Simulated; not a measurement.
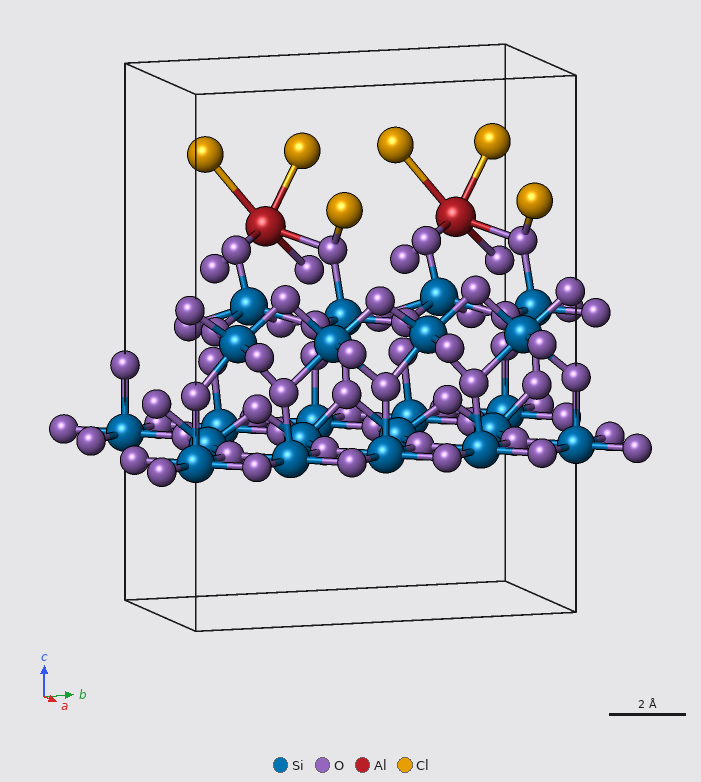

Figure 1. The input geometry (ball-and-stick view of the 1 × 2 repeat of the cell, with the vacuum cut short, seen slightly off an axis; bonded neighbours outside the cell are drawn too). An atom can appear more than once, as a periodic image.

**Molecular dynamics, with input and output: AlSi$_{8}$Cl$_{3}$O$_{16}$ (part 1 of 5)**

System: AlSi$_{8}$Cl$_{3}$O$_{16}$ (slab, 28 atoms in the cell).
Method: DFT PBE, scalar-relativistic, plane waves, PAW, PAW set soft_1, no spin polarisation.

The structure derives from an entry of the Crystallography Open Database. The input holds or restrains some coordinates. It belongs to a series of runs on one base structure; here: dynamics from the last frame of the run before.

**Input file**
```yaml
accuracy: low
crystal:
  lattice:
    - [5.878037, 0.0, 0.0]
    - [0.0, 5.3204, 0.0]
    - [0.0, 0.0, 15.748866]
  atoms:
    - { symbol: Si, position: [0.0, 0.0, 0.0634966] }
    - { symbol: Si, position: [0.5, 0.25, 0.0634966] }
    - { symbol: O, position: [-0.03178144, 0.01200974, 0.17637166] }
    - { symbol: O, position: [0.1921, 0.25, 0.0634966] }
    - { symbol: O, position: [0.49314041, -0.01733937, 0.13862847] }
    - { symbol: O, position: [0.8079, 0.25, 0.0634966] }
    - { symbol: Si, position: [0.45450326, -0.02063686, 0.26743221] }
    - { symbol: Si, position: [-0.04861565, 0.24123585, 0.26078475] }
    - { symbol: O, position: [0.38563776, -0.05201983, 0.37924216] }
    - { symbol: O, position: [0.64221173, 0.23727062, 0.26544136] }
    - { symbol: O, position: [-0.0306057, -0.01884145, 0.32312953] }
    - { symbol: O, position: [0.26968815, 0.23457951, 0.2545438] }
    - { symbol: Si, position: [0.0, 0.5, 0.0634966] }
    - { symbol: Si, position: [0.5, 0.75, 0.0634966] }
    - { symbol: O, position: [-0.02799341, 0.47334185, 0.17525754] }
    - { symbol: O, position: [0.1921, 0.75, 0.0634966] }
    - { symbol: O, position: [0.50917761, 0.50685287, 0.12235508] }
    - { symbol: O, position: [0.8079, 0.75, 0.0634966] }
    - { symbol: Si, position: [0.42804552, 0.49282887, 0.29319137] }
    - { symbol: Si, position: [-0.04889419, 0.74100842, 0.253253] }
    - { symbol: O, position: [0.36552242, 0.44934446, 0.38623429] }
    - { symbol: O, position: [0.65218817, 0.75896503, 0.26865817] }
    - { symbol: O, position: [-0.06831178, 0.49749133, 0.33092727] }
    - { symbol: O, position: [0.26345722, 0.72281547, 0.25238455] }
    - { symbol: Al, position: [0.13171136, 0.69063304, 0.41053206] }
    - { symbol: Cl, position: [0.05053169, 0.40358642, 0.53314339] }
    - { symbol: Cl, position: [0.59555198, 0.93293062, 0.45838615] }
    - { symbol: Cl, position: [0.06246051, 0.90902226, 0.53169165] }
basis:
  ecutwfc: 420.0
kpoints:
  mp_grid: { grid: [2, 2, 1] }
hamiltonian:
  xc: pbe
  pseudopotentials: { kind: paw, paw: { folder: soft_1 } }
scf:
  occupations: { method: fermi_dirac, width: 0.05 }
  lower_state_search: "off"
md:
  timestep: 1
  n_steps: 300
  ensemble: nve
  temperature: 1800.0
  initial_velocities: maxwell_boltzmann
  seed: 119348
  constraints: [{ sites: [0, 1, 3, 5, 12, 13, 15, 17] }]
```

Launch command:
```bash
dft run input.yaml --threads 2 --pin off --max-ram 5120MiB --backend cpu --events-out ev --progress --plain --runs-dir out
```

**Output**
```
Warning: md: disabling space-group detection — thermal motion breaks the input geometry's symmetry, so no spatial operation reduces the k-mesh or symmetrises the density; time reversal is kept, so that k and −k are solved as one point where they differ and the mesh holds both, and exact exchange and, on two spinor components, a DFT+U term hold to it where the run has them: on two components no moment then forms, and a state that bears one, which a typed moment (crystal.atoms[].spin; refused beside efield: under a hybrid functional) reaches, can lie lower, under hf by electronvolts; crystal.symmetry.detect: false (a key that needs symmetry detection or time reversal refuses this as the deck is read) with time_reversal: false beside it drops time reversal too
Engine: dft, aarch64-unknown-linux-gnu
Pseudopotentials: kind: paw
Pseudopotential: Si, paw, valence charge 4, recommended cutoff 420 eV (normal), [file]
Pseudopotential: O, paw, valence charge 6, recommended cutoff 420 eV (normal), [file]
Pseudopotential: Al, paw, valence charge 3, recommended cutoff 420 eV (normal), [file]
Pseudopotential: Cl, paw, valence charge 7, recommended cutoff 420 eV (normal), [file]
Functional definition: PBE
  parameter kappa = 0.804
  parameter beta = 0.06672455060314922
  exchange = pbe_x(kappa = kappa, mu = beta*pi^2/3)
  correlation = pbe_c(beta = beta)
Crystal: 28 atoms, lattice volume = 492.522 Å³
Basis set: ecut = 420 eV, 9671 PW (Γ), exchange–correlation on 80×72×216 points (8 copies of the dense FFT grid, shifted against one another)
Bands: 104, of which v1, the nominal top of the filled ones, is band 76 counted from 1 (75 counted from 0)
Symmetry: 1 space group operations
k-points: 4
Non-local potential: Si, projectors of the file, l = 0: 2, l = 1: 2, l = 2: 1
Non-local potential: O, projectors of the file, l = 0: 2, l = 1: 2, l = 2: 1
Non-local potential: Al, projectors of the file, l = 0: 2, l = 1: 2, l = 2: 1
Non-local potential: Cl, projectors of the file, l = 0: 2, l = 1: 2, l = 2: 1
PAW form: soft (Blöchl's): semilocal exchange-correlation on the pseudo side does not see the compensation charge
PAW one-centre angular grid: Si, 110 points (default); XC on 64 Gauss nodes
PAW one-centre angular grid: O, 110 points (default); XC on 64 Gauss nodes
PAW one-centre angular grid: Al, 110 points (default); XC on 64 Gauss nodes
PAW one-centre angular grid: Cl, 110 points (default); XC on 64 Gauss nodes
Initial density: superposition of atomic densities (neutral atoms: chi_scale 0, normalization atom)
Initial wavefunctions: pseudopotential atomic-orbital guess
Functional: x = pbe(κ = 0.804, μ = 0.2195149727645171), c = pbe(β = 0.06672455060314922)
SCF iter   1: F=—  HF=-17975.369974 eV  |F-HF|=—  |Δ(HF+E_count)|=         —  Δρ=1.29e-1  dr2=7.65e1  ethr=3.10e-3  ⟨swp⟩=7.5  Hψ=2130  notcnv=0  defer=51
preconditioner: auto → LDOS  [insulator: Δε(μ)=0.332 eV  Ē_g=16.845 eV  σ=0.050 eV  W_gap=0.93  n_scr=80 (ndim 8)  ℏωp=20.6 eV  f_vac=0.361  D(μ)=0.94/eV (n_scr^D=2)  ε∞_Penn≈2.5  β→1.0]
SCF iter   2: F=—  HF=-18047.178659 eV  |F-HF|=—  |Δ(HF+E_count)|=    7.18e1  Δρ=2.86e-1  dr2=9.19e2  ethr=3.10e-3  ⟨swp⟩=7.8  Hψ=1476  notcnv=0  defer=77  recentre
SCF iter   3: F=—  HF=-17956.089913 eV  |F-HF|=—  |Δ(HF+E_count)|=    9.11e1  Δρ=4.47e-2  dr2=1.22e1  ethr=3.10e-3  ⟨swp⟩=4.8  Hψ=1468  notcnv=0  defer=71
SCF iter   4: F=—  HF=-17953.758600 eV  |F-HF|=—  |Δ(HF+E_count)|=    2.33e0  Δρ=1.56e-2  dr2=6.03e0  ethr=3.10e-3  ⟨swp⟩=3.5  Hψ=805  notcnv=0  defer=76
SCF iter   5: F=—  HF=-17953.478500 eV  |F-HF|=—  |Δ(HF+E_count)|=   2.80e-1  Δρ=9.17e-3  dr2=1.80e0  ethr=3.10e-3  ⟨swp⟩=2.0  Hψ=497  notcnv=0  defer=77
SCF iter   6: F=—  HF=-17953.275142 eV  |F-HF|=—  |Δ(HF+E_count)|=   2.03e-1  Δρ=5.20e-3  dr2=5.96e-1  ethr=1.19e-3  ⟨swp⟩=3.0  Hψ=489  notcnv=0  defer=77
SCF iter   7: F=—  HF=-17953.182549 eV  |F-HF|=—  |Δ(HF+E_count)|=   9.26e-2  Δρ=4.05e-3  dr2=2.78e-1  ethr=3.92e-4  ⟨swp⟩=3.8  Hψ=528  notcnv=0  defer=75
SCF iter   8: F=—  HF=-17953.134118 eV  |F-HF|=—  |Δ(HF+E_count)|=   4.84e-2  Δρ=3.93e-3  dr2=1.19e-1  ethr=1.83e-4  ⟨swp⟩=4.0  Hψ=653  notcnv=0  defer=75
SCF iter   9: F=—  HF=-17953.106018 eV  |F-HF|=—  |Δ(HF+E_count)|=   2.81e-2  Δρ=1.36e-3  dr2=1.49e-2  ethr=7.80e-5  ⟨swp⟩=3.8  Hψ=719  notcnv=0  defer=74
SCF iter  10: F=—  HF=-17953.103499 eV  |F-HF|=—  |Δ(HF+E_count)|=   2.52e-3  Δρ=7.62e-4  dr2=4.98e-3  ethr=9.82e-6  ⟨swp⟩=2.2  Hψ=629  notcnv=0  defer=74
SCF iter  11: F=—  HF=-17953.103024 eV  |F-HF|=—  |Δ(HF+E_count)|=   4.75e-4  Δρ=4.29e-4  dr2=1.48e-3  ethr=3.28e-6  ⟨swp⟩=2.0  Hψ=565  notcnv=0  defer=74
SCF iter  12: F=—  HF=-17953.102891 eV  |F-HF|=—  |Δ(HF+E_count)|=   1.33e-4  Δρ=2.65e-4  dr2=4.16e-4  ethr=9.72e-7  ⟨swp⟩=2.0  Hψ=525  notcnv=0  defer=74
SCF iter  13: F=—  HF=-17953.102854 eV  |F-HF|=—  |Δ(HF+E_count)|=   3.75e-5  Δρ=1.42e-4  dr2=1.08e-4  ethr=2.74e-7  ⟨swp⟩=2.0  Hψ=552  notcnv=0  defer=74
SCF iter  14: F=—  HF=-17953.102844 eV  |F-HF|=—  |Δ(HF+E_count)|=   9.32e-6  Δρ=8.05e-5  dr2=3.00e-5  ethr=7.08e-8  ⟨swp⟩=2.0  Hψ=622  notcnv=0  defer=74
SCF iter  15: F=—  HF=-17953.102506 eV  |F-HF|=—  |Δ(HF+E_count)|=   3.38e-4  Δρ=3.45e-5  dr2=6.29e-6  ethr=1.98e-8  ⟨swp⟩=2.0  Hψ=631  notcnv=0  defer=74
SCF iter  16: F=—  HF=-17953.102671 eV  |F-HF|=—  |Δ(HF+E_count)|=   1.65e-4  Δρ=1.93e-5  dr2=2.78e-6  ethr=4.14e-9  ⟨swp⟩=2.0  Hψ=605  notcnv=0  defer=74
SCF iter  17: F=—  HF=-17953.102671 eV  |F-HF|=—  |Δ(HF+E_count)|=   7.59e-7  Δρ=1.41e-5  dr2=1.33e-6  ethr=1.83e-9  ⟨swp⟩=2.0  Hψ=539  notcnv=0  defer=74
SCF iter  18: F=—  HF=-17953.102671 eV  |F-HF|=—  |Δ(HF+E_count)|=   5.29e-8  Δρ=7.24e-6  dr2=3.68e-7  ethr=8.75e-10  ⟨swp⟩=2.0  Hψ=595  notcnv=0  defer=74
SCF iter  19: F=—  HF=-17953.102671 eV  |F-HF|=—  |Δ(HF+E_count)|=   2.03e-8  Δρ=4.03e-6  dr2=1.05e-7  ethr=2.42e-10  ⟨swp⟩=2.0  Hψ=594  notcnv=0  defer=74
SCF iter  20: F=—  HF=-17953.102671 eV  |F-HF|=—  |Δ(HF+E_count)|=   1.81e-9  Δρ=2.42e-6  dr2=4.05e-8  ethr=6.91e-11  ⟨swp⟩=2.0  Hψ=579  notcnv=0  defer=74
SCF iter  21: F=-17953.102671 eV  HF=-17953.102671 eV  |F-HF|=9.21e-9  |Δ(HF+E_count)|=   3.06e-9  Δρ=1.62e-6  dr2=2.17e-8  ethr=1.84e-11  ⟨swp⟩=5.0  Hψ=1423  notcnv=0
SCF 1 converged in 21 iterations: F = -17953.102671 eV  dr2 = 2.17e-8
  greatest PAW one-centre occupation: 0.916 electrons in one spin orbital (limit 2), on the Cl atom at site 27 (counted from 0), in its partial waves of l = 0
md step     0: t =     0.00 fs  T =  1800.0 K  F+E_penalty+E_count = -17953.10267138 eV  E_kin = 4.653360 eV  conserved = -17948.44931142 eV  (21 SCF iters)
Initial density: handed on by an earlier stage of this run
Initial wavefunctions: those handed on with the density
iter 1 solved again at ethr=2.06e-5 eV; its pass at ethr=3.10e-3 eV (dr2=3.14e-2 eV) is discarded
SCF iter   1: F=—  HF=-17953.112086 eV  |F-HF|=—  |Δ(HF+E_count)|=         —  Δρ=2.61e-3  dr2=3.02e-2  ethr=2.06e-5  ⟨swp⟩=6.2  Hψ=2277  notcnv=0
preconditioner: auto → LDOS  [insulator: Δε(μ)=0.418 eV  Ē_g=15.112 eV  σ=0.050 eV  W_gap=0.54  n_scr=80 (ndim 8)  ℏωp=20.6 eV  f_vac=0.372  D(μ)=6.03/eV (n_scr^D=26)  ε∞_Penn≈2.9  β→1.0]
[...]
md step     1: t =     1.00 fs  T =  1799.7 K  F+E_penalty+E_count = -17953.10215922 eV  E_kin = 4.652612 eV  conserved = -17948.44954750 eV  (12 SCF iters)
[... from here on the SCF iterations and repeated set-up lines of each step are left out, up to the last step ...]
md step     2: t =     2.00 fs  T =  1797.3 K  F+E_penalty+E_count = -17953.09612720 eV  E_kin = 4.646303 eV  conserved = -17948.44982450 eV  (12 SCF iters)
md step     3: t =     3.00 fs  T =  1791.1 K  F+E_penalty+E_count = -17953.08043690 eV  E_kin = 4.630329 eV  conserved = -17948.45010812 eV  (12 SCF iters)
md step     4: t =     4.00 fs  T =  1779.5 K  F+E_penalty+E_count = -17953.05086158 eV  E_kin = 4.600473 eV  conserved = -17948.45038839 eV  (12 SCF iters)
md step     5: t =     5.00 fs  T =  1761.0 K  F+E_penalty+E_count = -17953.00328647 eV  E_kin = 4.552617 eV  conserved = -17948.45066992 eV  (6 SCF iters)
md step     6: t =     6.00 fs  T =  1734.0 K  F+E_penalty+E_count = -17952.93369636 eV  E_kin = 4.482737 eV  conserved = -17948.45095934 eV  (6 SCF iters)
md step     7: t =     7.00 fs  T =  1696.9 K  F+E_penalty+E_count = -17952.83816753 eV  E_kin = 4.386929 eV  conserved = -17948.45123805 eV  (8 SCF iters)
md step     8: t =     8.00 fs  T =  1648.6 K  F+E_penalty+E_count = -17952.71335048 eV  E_kin = 4.261972 eV  conserved = -17948.45137802 eV  (6 SCF iters)
md step     9: t =     9.00 fs  T =  1588.5 K  F+E_penalty+E_count = -17952.55790947 eV  E_kin = 4.106585 eV  conserved = -17948.45132480 eV  (6 SCF iters)
md step    10: t =    10.00 fs  T =  1517.3 K  F+E_penalty+E_count = -17952.37353933 eV  E_kin = 3.922502 eV  conserved = -17948.45103765 eV  (11 SCF iters)
md step    11: t =    11.00 fs  T =  1437.1 K  F+E_penalty+E_count = -17952.16562982 eV  E_kin = 3.715163 eV  conserved = -17948.45046687 eV  (6 SCF iters)
md step    12: t =    12.00 fs  T =  1351.6 K  F+E_penalty+E_count = -17951.94370593 eV  E_kin = 3.494036 eV  conserved = -17948.44966992 eV  (6 SCF iters)
md step    13: t =    13.00 fs  T =  1265.6 K  F+E_penalty+E_count = -17951.72054470 eV  E_kin = 3.271766 eV  conserved = -17948.44877916 eV  (7 SCF iters)
md step    14: t =    14.00 fs  T =  1184.6 K  F+E_penalty+E_count = -17951.51041992 eV  E_kin = 3.062530 eV  conserved = -17948.44788977 eV  (6 SCF iters)
md step    15: t =    15.00 fs  T =  1114.1 K  F+E_penalty+E_count = -17951.32742345 eV  E_kin = 2.880295 eV  conserved = -17948.44712885 eV  (7 SCF iters)
md step    16: t =    16.00 fs  T =  1058.7 K  F+E_penalty+E_count = -17951.18349314 eV  E_kin = 2.736877 eV  conserved = -17948.44661572 eV  (6 SCF iters)
md step    17: t =    17.00 fs  T =  1021.3 K  F+E_penalty+E_count = -17951.08660284 eV  E_kin = 2.640178 eV  conserved = -17948.44642466 eV  (5 SCF iters)
md step    18: t =    18.00 fs  T =  1003.0 K  F+E_penalty+E_count = -17951.03963117 eV  E_kin = 2.593059 eV  conserved = -17948.44657239 eV  (4 SCF iters)
md step    19: t =    19.00 fs  T =  1003.0 K  F+E_penalty+E_count = -17951.04008249 eV  E_kin = 2.593051 eV  conserved = -17948.44703186 eV  (5 SCF iters)
md step    20: t =    20.00 fs  T =  1018.4 K  F+E_penalty+E_count = -17951.08051641 eV  E_kin = 2.632766 eV  conserved = -17948.44775007 eV  (10 SCF iters)
md step    21: t =    21.00 fs  T =  1044.7 K  F+E_penalty+E_count = -17951.14942444 eV  E_kin = 2.700765 eV  conserved = -17948.44865978 eV  (6 SCF iters)
md step    22: t =    22.00 fs  T =  1076.4 K  F+E_penalty+E_count = -17951.23235520 eV  E_kin = 2.782674 eV  conserved = -17948.44968135 eV  (7 SCF iters)
md step    23: t =    23.00 fs  T =  1107.4 K  F+E_penalty+E_count = -17951.31339389 eV  E_kin = 2.862768 eV  conserved = -17948.45062635 eV  (6 SCF iters)
md step    24: t =    24.00 fs  T =  1132.2 K  F+E_penalty+E_count = -17951.37808292 eV  E_kin = 2.926876 eV  conserved = -17948.45120726 eV  (9 SCF iters)
md step    25: t =    25.00 fs  T =  1147.0 K  F+E_penalty+E_count = -17951.41678312 eV  E_kin = 2.965323 eV  conserved = -17948.45146006 eV  (7 SCF iters)
md step    26: t =    26.00 fs  T =  1150.5 K  F+E_penalty+E_count = -17951.42562695 eV  E_kin = 2.974376 eV  conserved = -17948.45125063 eV  (7 SCF iters)
md step    27: t =    27.00 fs  T =  1144.0 K  F+E_penalty+E_count = -17951.40794784 eV  E_kin = 2.957393 eV  conserved = -17948.45055460 eV  (7 SCF iters)
md step    28: t =    28.00 fs  T =  1131.4 K  F+E_penalty+E_count = -17951.37441602 eV  E_kin = 2.924887 eV  conserved = -17948.44952930 eV  (6 SCF iters)
md step    29: t =    29.00 fs  T =  1118.7 K  F+E_penalty+E_count = -17951.34053099 eV  E_kin = 2.892039 eV  conserved = -17948.44849202 eV  (5 SCF iters)
md step    30: t =    30.00 fs  T =  1111.7 K  F+E_penalty+E_count = -17951.32182715 eV  E_kin = 2.874023 eV  conserved = -17948.44780403 eV  (11 SCF iters)
md step    31: t =    31.00 fs  T =  1114.3 K  F+E_penalty+E_count = -17951.32849815 eV  E_kin = 2.880798 eV  conserved = -17948.44770004 eV  (5 SCF iters)
md step    32: t =    32.00 fs  T =  1127.1 K  F+E_penalty+E_count = -17951.36189092 eV  E_kin = 2.913718 eV  conserved = -17948.44817242 eV  (4 SCF iters)
md step    33: t =    33.00 fs  T =  1147.1 K  F+E_penalty+E_count = -17951.41454208 eV  E_kin = 2.965549 eV  conserved = -17948.44899323 eV  (4 SCF iters)
md step    34: t =    34.00 fs  T =  1169.6 K  F+E_penalty+E_count = -17951.47347634 eV  E_kin = 3.023625 eV  conserved = -17948.44985119 eV  (6 SCF iters)
md step    35: t =    35.00 fs  T =  1189.2 K  F+E_penalty+E_count = -17951.52483682 eV  E_kin = 3.074341 eV  conserved = -17948.45049621 eV  (5 SCF iters)
md step    36: t =    36.00 fs  T =  1201.8 K  F+E_penalty+E_count = -17951.55771630 eV  E_kin = 3.106904 eV  conserved = -17948.45081237 eV  (5 SCF iters)
md step    37: t =    37.00 fs  T =  1205.0 K  F+E_penalty+E_count = -17951.56608142 eV  E_kin = 3.115276 eV  conserved = -17948.45080569 eV  (5 SCF iters)
md step    38: t =    38.00 fs  T =  1198.5 K  F+E_penalty+E_count = -17951.54888313 eV  E_kin = 3.098334 eV  conserved = -17948.45054897 eV  (4 SCF iters)
md step    39: t =    39.00 fs  T =  1183.3 K  F+E_penalty+E_count = -17951.50907377 eV  E_kin = 3.058938 eV  conserved = -17948.45013580 eV  (5 SCF iters)
md step    40: t =    40.00 fs  T =  1161.5 K  F+E_penalty+E_count = -17951.45226075 eV  E_kin = 3.002611 eV  conserved = -17948.44964967 eV  (12 SCF iters)
md step    41: t =    41.00 fs  T =  1135.8 K  F+E_penalty+E_count = -17951.38545003 eV  E_kin = 2.936297 eV  conserved = -17948.44915258 eV  (6 SCF iters)
md step    42: t =    42.00 fs  T =  1109.1 K  F+E_penalty+E_count = -17951.31606019 eV  E_kin = 2.867374 eV  conserved = -17948.44868584 eV  (4 SCF iters)
md step    43: t =    43.00 fs  T =  1084.2 K  F+E_penalty+E_count = -17951.25123208 eV  E_kin = 2.802959 eV  conserved = -17948.44827355 eV  (5 SCF iters)
md step    44: t =    44.00 fs  T =  1063.5 K  F+E_penalty+E_count = -17951.19740062 eV  E_kin = 2.749474 eV  conserved = -17948.44792669 eV  (5 SCF iters)
```

Run time: the PBE dynamics run behind this (28 atoms in its input) needed 25 min of wall time on 2 threads of Arm Neoverse V1, with a peak memory of 1 GiB. The host was shared, and the program was a development build.
